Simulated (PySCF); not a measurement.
# Core-level calculation, with input and output: CH₉ClGe₃

CH₉ClGe₃, SMILES Cl[C]([GeH3])([GeH3])[GeH3], computed with delta-SCF UKS SCAN, pcX-2 on the ionised atom, pcseg-1 elsewhere, spin-free X2C (PySCF 2.14.0).

Figures and captions count atoms from 1; the log counts them from 0 in places.

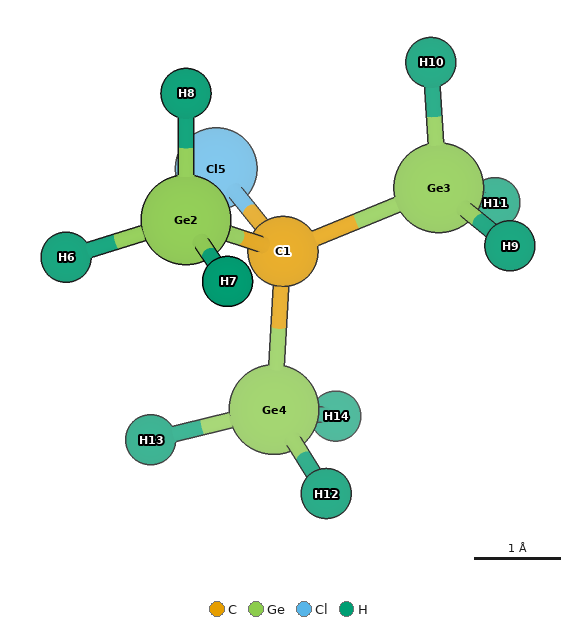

Figure 1. The structure (ball-and-stick view, seen at a tilt; atoms are numbered from 1 in the order of the input). Sticks mark near contacts. Bond lengths as drawn: C–Cl 1.81 Å, C–Ge 1.96 Å and Ge–H 1.50 Å.

Input file
```
{"job": {"kind": "xps", "holes": 3}, "charge": 0, "multiplicity": 1}
C      0.052030     0.024144    -0.315917
Ge     0.035056     1.894843     0.282195
Ge     1.587583    -1.033395     0.300562
Ge    -1.681541    -0.891145    -0.195396
Cl     0.328671     0.160712    -2.094401
H     -1.062702     2.615888    -0.434513
H     -0.182611     2.007576     1.761837
H      1.342599     2.527659    -0.075072
H      1.550350    -1.264905     1.781780
H      2.846524    -0.307487    -0.055140
H      1.574126    -2.352238    -0.405901
H     -2.100049    -1.109692     1.228172
H     -2.713362    -0.059237    -0.889143
H     -1.576675    -2.212724    -0.889064
```

The first line tells a small driver script what to run in PySCF; the rest is the geometry in Å.

Command:
```bash
OMP_NUM_THREADS=1 python <driver script> task.json out
```

The program's output
```
ground state, core basis on atom 0 (C), 189 functions
  cycle   1  E = -6786.83431366  |g| = 3.03e-01
  cycle   2  E = -6786.82814383  |g| = 3.23e-01
  cycle   3  E = -6786.85284884  |g| = 1.18e-01
  cycle   4  E = -6786.85622426  |g| = 4.12e-02
  cycle   5  E = -6786.85668843  |g| = 9.56e-03
  cycle   6  E = -6786.85672697  |g| = 1.93e-03
  cycle   7  E = -6786.85672332  |g| = 2.72e-04
  E(ground) = -6787.25498802 Eh
hole in C 1s of atom 0
  cycle   1  E = -6775.54124627  |g| = 1.53e+00
  cycle   2  E = -6773.54236376  |g| = 2.50e+00
  cycle   3  E = -6776.03181148  |g| = 5.05e-01
  cycle   4  E = -6776.12003828  |g| = 2.71e-01
  cycle   5  E = -6776.15871883  |g| = 6.46e-02
  cycle   6  E = -6776.16116466  |g| = 1.42e-02
  cycle   7  E = -6776.16129381  |g| = 5.05e-03
  cycle   8  E = -6776.16131111  |g| = 1.76e-03
  cycle   9  E = -6776.16131862  |g| = 8.12e-04
  cycle  10  E = -6776.16132297  |g| = 3.44e-04
  E(ion) = -6776.55572884 Eh   <S^2> = 0.7834   hole on atom = 1.000   binding energy = 291.142 eV
ground state, core basis on atom 4 (Cl), 200 functions
  cycle   1  E = -6787.03660834  |g| = 4.87e-01
  cycle   2  E = -6787.03670297  |g| = 5.32e-02
  cycle   3  E = -6787.03637347  |g| = 5.47e-02
  cycle   4  E = -6787.03686129  |g| = 2.02e-02
  cycle   5  E = -6787.03697372  |g| = 4.23e-03
  cycle   6  E = -6787.03697638  |g| = 8.30e-04
  cycle   7  E = -6787.03697116  |g| = 9.68e-05
  E(ground) = -6787.42227860 Eh
hole in Cl 2p of atom 4
  cycle   1  E = -6778.96652454  |g| = 1.71e+00
  cycle   2  E = -6778.64454843  |g| = 1.46e+00
  cycle   3  E = -6779.29974715  |g| = 4.66e-01
  cycle   4  E = -6779.42103216  |g| = 2.25e-01
  cycle   5  E = -6779.44042167  |g| = 1.19e-01
  cycle   6  E = -6779.44809289  |g| = 1.72e-02
  cycle   7  E = -6779.44829763  |g| = 4.24e-03
  cycle   8  E = -6779.44830955  |g| = 9.60e-04
  cycle   9  E = -6779.44831037  |g| = 2.47e-04
  E(ion) = -6779.84156176 Eh   <S^2> = 0.7520   hole on atom = 1.001   binding energy = 206.282 eV
  2p3/2 = 205.684 eV   2p1/2 = 207.338 eV
```

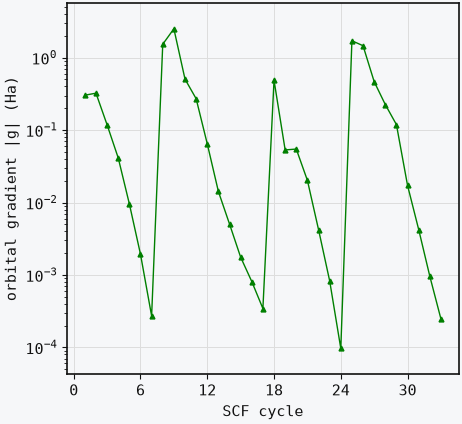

Figure 2. Convergence of the self-consistent field: orbital gradient |g| against the SCF cycle. All cycles printed in the log are drawn one after another.

Summary

```json
{"quantity": "outcome", "value": "converged"}
{"quantity": "hardware", "value": "1 CPU thread, shared host"}
{"quantity": "wall time", "value": "95 s"}
{"quantity": "peak memory", "value": "0.77 GiB"}
```

Hardware used: one thread of Intel Xeon at 2.5 GHz. The machine was shared with other jobs.
